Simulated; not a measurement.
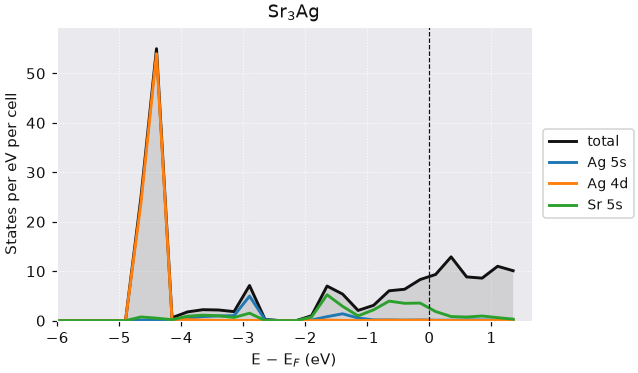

Density of states. Energies are counted from the Fermi level. The partial curves are projected on Löwdin-orthogonalised atomic shells; they sum to less than the total at higher energies, where shells without a projector contribute.

System: Sr$_{3}$Ag, space group P1 (No. 1), 8 atoms in the cell, a cell with substituted atoms.

```yaml
crystal:
  lattice:
    - [6.47533, -0.00975, 0.02428]
    - [-0.00975, 6.27997, 0.00545]
    - [0.02428, 0.00545, 6.46068]
  atoms:
    - { symbol: Ag, position: [0.02485, 0.04922, 0.99653] }
    - { symbol: Ag, position: [0.46970, 0.49644, 0.49416] }
    - { symbol: Sr, position: [0.26107, 0.99883, 0.49014] }
    - { symbol: Sr, position: [0.50781, 0.76131, 0.96903] }
    - { symbol: Sr, position: [0.74872, 0.00262, 0.48594] }
    - { symbol: Sr, position: [0.46319, 0.25307, 0.94812] }
    - { symbol: Sr, position: [0.02748, 0.50424, 0.74941] }
    - { symbol: Sr, position: [0.00318, 0.50063, 0.24533] }
```

Level of theory: DFT with PBE, PAW plane waves, no spin polarisation, 3×3×3 k mesh, Fermi-Dirac smearing of 0.1 eV.

### What is the density of states at the Fermi level?

It is a metal. The density of states at the Fermi level is about 8.8 per eV and cell (mean within 0.25 eV), or 1.1 per atom.

### Where is the centre of the Ag 4d band?

Over the range shown, the centre of the Ag 4d weight lies 4.4 eV below the Fermi level, and the shell is essentially full.

### Where is the tallest peak in the window, and which states make it?

The tallest peak in the window is at −4.4 eV; by projected weight it is Ag 4d almost alone.

The structure was built from a prototype or by substitution, so it need not be a known phase. The atoms aren't at rest in this cell (largest force 1.0 eV/Å), so the relaxed material can differ. The cell is at 6 GPa in this functional.

Time and hardware: the run behind this (8 atoms in its input) took 13 s (wall time) on 2 threads (processor not recorded). The program was a development build.
